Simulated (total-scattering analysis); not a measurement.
# Cooling Zr: from the melt to an amorphous solid

Here are three simulated samples of Zr that differ in temperature. The method: classical molecular dynamics, EAM Zr potential (Mendelev and Ackland, Philos. Mag. Lett. 87, 349 (2007)). Each curve is an average over some 8 ps. The melt was made from a random start and cooled at 100 K/ps.

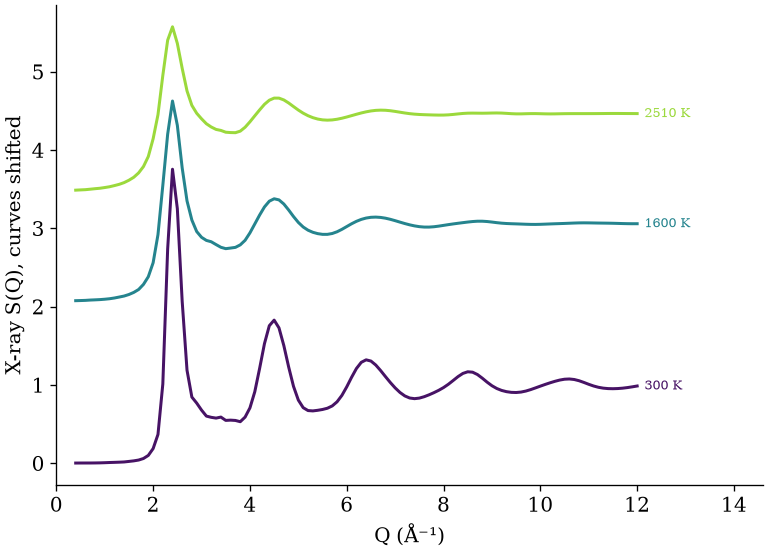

```
temperature (K)  density (g/cm³)  highest peak of S(Q) (Å⁻¹)  S there
            300             6.41                        2.41     3.76
           1600             6.12                        2.41     2.56
           2510             5.92                        2.39     2.11
```

On cooling from 2510 to 300 K the highest peak of S(Q) grows from 2.11 to 3.76: the colder the sample, the sharper its local order. The hottest sample is 7.7 % less dense than the coldest. At 300 K the atoms hardly diffuse any more, yet the curve still looks like a liquid's: broad waves and no sharp lines. That is what marks an amorphous solid. So fast a quench leaves no time for crystals; at ordinary rates they may well form.

Measured cost: 48 s on 1 thread of Arm Neoverse V1, shared host (LAMMPS, dynamics of 37434 steps in all, Zr, 600 atoms).
